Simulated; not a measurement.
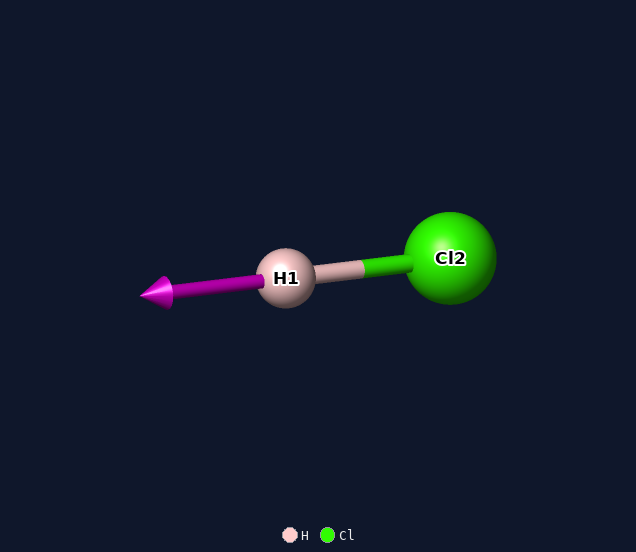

The arrows show one normal mode. Harmonic vibrations computed with RKS PBE0-D4/def2-TZVP at a stationary point of the same level.

> Describe the motion.

Mostly Cl–H stretching.

> Estimate its harmonic wavenumber.

2997 cm⁻¹; it is mode 1 of 1 counted from the lowest.

Timing: the PBE0-D4/def2-TZVP vibrational analysis behind this (2 atoms in its input) took 1.1 s of wall time on 4 threads of AMD EPYC 7R13. The host was shared, and the program was a development build.
